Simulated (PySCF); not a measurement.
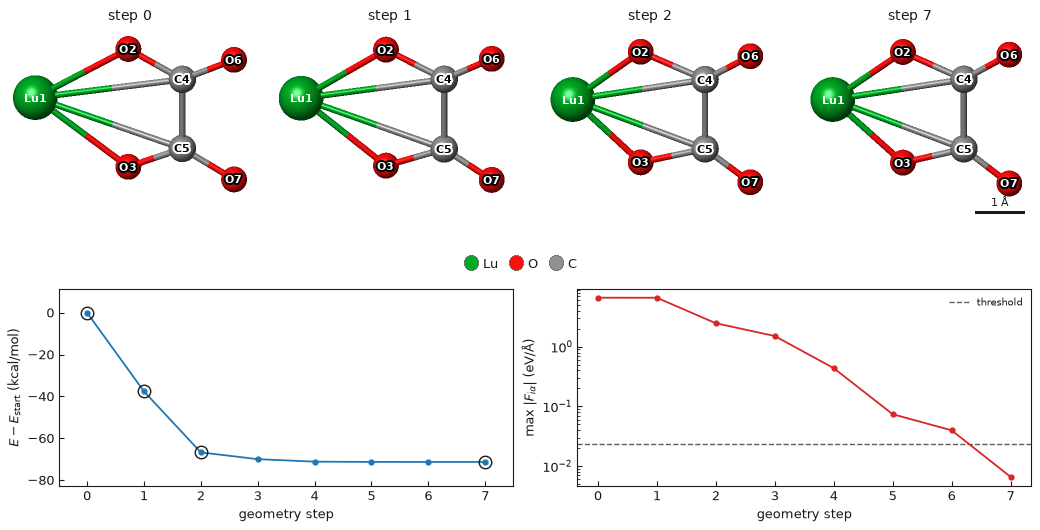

Frames of a relaxation of LuC₂O₄ (charge +1), marked on the history of the run. Style: ball-and-stick. Shown at a tilt.

Level of theory: PySCF 2.14.0, RKS PBE0, Lu lcecp-1-SVP with ECP60, O def2-SVP, C def2-SVP; non-relativistic Hamiltonian with scalar-relativistic core potentials; density fitting. Set-up: symmetry kept (C2v).

Q: Describe the path.

A: Lu1 moves most after the best rigid fit: 0.37 Å. By element the largest moves are Lu 0.37 Å, O 0.15 Å, C 0.03 Å. Among the contacts that change: Lu1–O2 2.385 → 1.948 Å, Lu1–C4 3.225 → 2.900 Å, O2–C4 1.275 → 1.378 Å, C4–O6 1.239 → 1.175 Å. Bond angles that change, for instance: O2–Lu1–O3 67.8° → 79.8°, O2–Lu1–C5 47.9° → 55.6°, C5–C4–O6 117.4° → 124.7°. After 7 geometry steps the energy has fallen by 71.3 kcal/mol. The largest force component goes from 6.6 to 0.0066 eV/Å. From step 0 to 1: Lu1 moves most (0.12 Å), energy −37.6 kcal/mol. From step 1 to 2: Lu1 moves most (0.25 Å), energy −29.2 kcal/mol. From step 2 to 7: O atoms move most (0.05 Å), energy −4.56 kcal/mol.

| step | E − E(0), kcal/mol | largest force component, eV/Å |
| --- | --- | --- |
| 0 | 0.00 | 6.6130 |
| 1 | -37.60 | 6.6051 |
| 2 | -66.76 | 2.4708 |
| 3 | -70.00 | 1.5095 |
| 4 | -71.18 | 0.4372 |
| 5 | -71.32 | 0.0741 |
| 6 | -71.33 | 0.0398 |
| 7 | -71.33 | 0.0066 |

Time and hardware: the PySCF run behind this (7 atoms in its input) took 49 s on 2 threads of Arm Neoverse V2. The host was shared with other jobs, which can slow a run.
